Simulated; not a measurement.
## Electronic structure of B$_{2}$RhN$_{3}$ in real space

Input file:

```
crystal:
  lattice:
    - [2.6625191494, 0.0, 0.0]
    - [0.0, 2.6625191494, 0.0]
    - [0.0, 0.0, 8.5439444622]
  atoms:
    - { symbol: B, position: [0.0, 0.5, 0.5783668386] }
    - { symbol: B, position: [0.5, 0.0, 0.4216331614] }
    - { symbol: Rh, position: [0.0, 0.0, 0.0] }
    - { symbol: "N", position: [0.5, 0.5, 0.0] }
    - { symbol: "N", position: [0.0, 0.5, 0.4019976348] }
    - { symbol: "N", position: [0.5, 0.0, 0.5980023652] }
kpoints:
  mp_grid: { grid: [8, 8, 4] }
hamiltonian:
  xc: r2scan
  dispersion: rvv10
scf:
  occupations: { method: fermi_dirac, width: 0.03 }
relax:
  f_tol: 0.01
  cell: {}
  max_steps: 120
output:
  write_density: true
  write_potential: true
  elf: true
  volumetric_format: npy
```

Run with:

```sh
dft run input.yaml --threads 2 --pin off --max-ram 2211MiB --backend cpu --events-out ev --progress --plain --runs-dir out
```

Below, planes, directions and counts refer to the conventional cell (a = 2.68 Å, b = 2.68 Å, c = 8.05 Å, α = 90.00°, β = 90.00°, γ = 90.00°).

The fields are those of the run's last geometry, not of the input's.

Space group P-4m2; a cell that goes back to a database of computed crystals (as listed there, or changed since), not necessarily the ambient phase; started from the Hf2CuSb3-115 prototype, which need not be the ambient phase; computed without spin polarisation.

These are results of DFT, r2SCAN+rVV10, plane waves, PAW, not measurements.

Core electrons are frozen (PAW), and the valence fields are smoothed inside the atomic spheres.

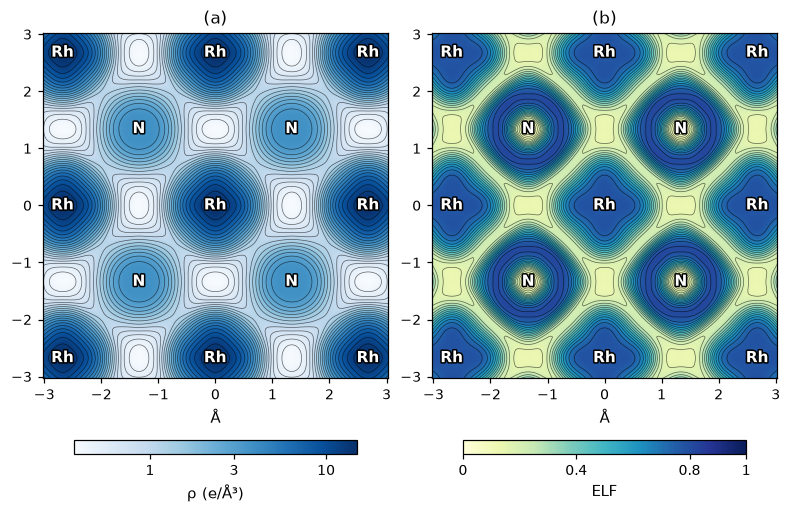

Figure 1. (a) valence pseudo-density; (b) ELF on the (001) plane of the conventional cell.

> What do the fields say about this system?

Atoms in the plane: Rh and N.
Rh–N (1.89 Å): ρ is about 1.1 e/Å³ halfway; the ELF peaks at about 0.80 in the valence shell of N, 0.6 Å from its nucleus, and is about 0.20 at the midpoint.
Between the atoms the lowest density in this plane is 0.37 e/Å³.
The features right at Rh lie inside the PAW spheres, where the map follows smoothed inner orbitals and isn't to be read closely.

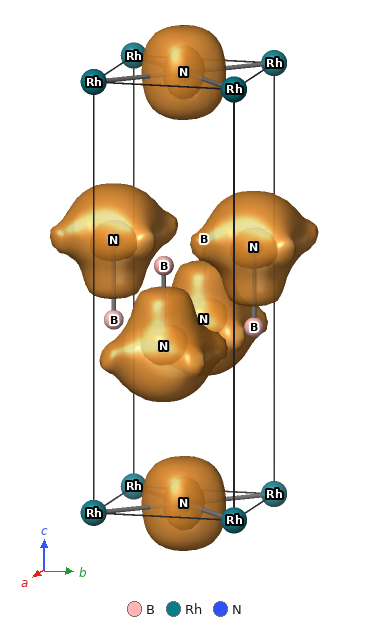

Figure 2. Isosurface of the electron localisation function at 0.65 (orange), seen slightly off an axis. Only the valence region is drawn (cores and ρ < 0.01 e/Å³ removed). Sticks mark near contacts.

> What do the ELF domains correspond to?

The surface consists of two regions on N in which the atom's valence shell and bonds are merged and one region wrapped around N (its valence shell), counted in one cell of 6 atoms. Regions shared between cells count once.


B–N (1.50 Å): the ELF peaks at about 0.95 between the atoms (a shared but strongly polarised pair).

The r2SCAN+rVV10 relaxation behind this (6 atoms in its input) took 51 s on 2 threads of Arm Neoverse V2, with a peak memory of 0.54 GiB. The host was shared, so the time is rough. The program was a development build.
